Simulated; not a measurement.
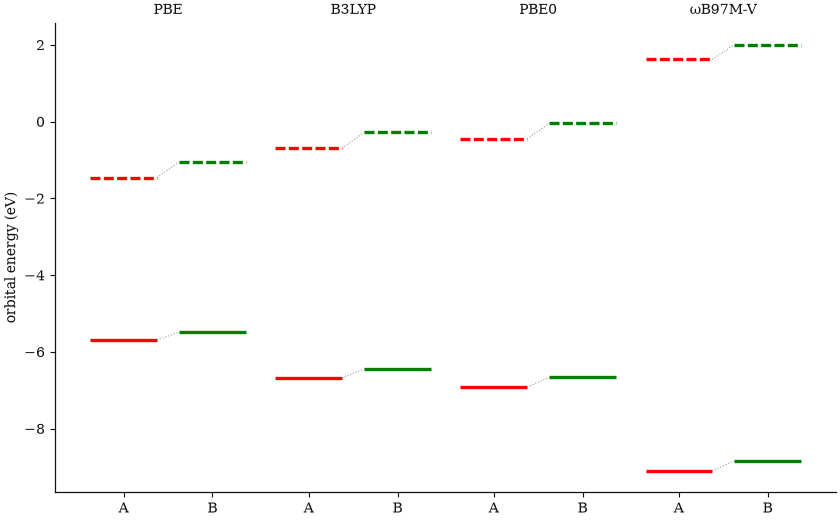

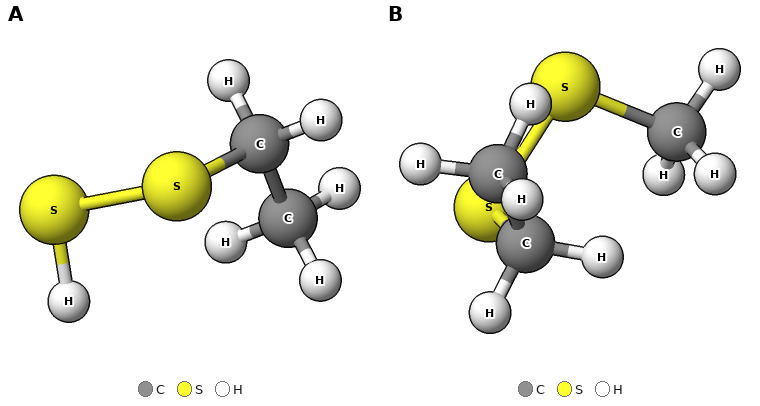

One change: A, C₂H₆S₂ (SMILES CCSS), becomes B, C₃H₈S₂ (SMILES CCSSC). H on S is replaced by CH₃. HOMO (solid) and LUMO (dashed) computed in def2-TZVPP at PBE0-D4/def2-TZVP geometries, both minima by their frequencies, gas phase. Empty levels above zero depend strongly on the basis.

What does the change do to HOMO and LUMO?

Answer. PBE: the HOMO rises by 0.21 eV, the LUMO rises by 0.40 eV, and the separation goes from 4.23 to 4.43 eV. B3LYP: the HOMO rises by 0.24 eV, the LUMO rises by 0.41 eV, and the separation goes from 5.99 to 6.16 eV. PBE0: the HOMO rises by 0.25 eV, the LUMO rises by 0.41 eV, and the separation goes from 6.46 to 6.62 eV. ωB97M-V: the HOMO rises by 0.27 eV, the LUMO rises by 0.39 eV, and the separation goes from 10.72 to 10.84 eV.

Do the functionals agree on the effect?

Answer. They agree on the direction for both levels; the HOMO shift lies between 0.21 and 0.27 eV and the LUMO shift between 0.39 and 0.41 eV, while the separations themselves differ by up to 6.5 eV between functionals.

Known limits of this run: one conformer of each flexible molecule.
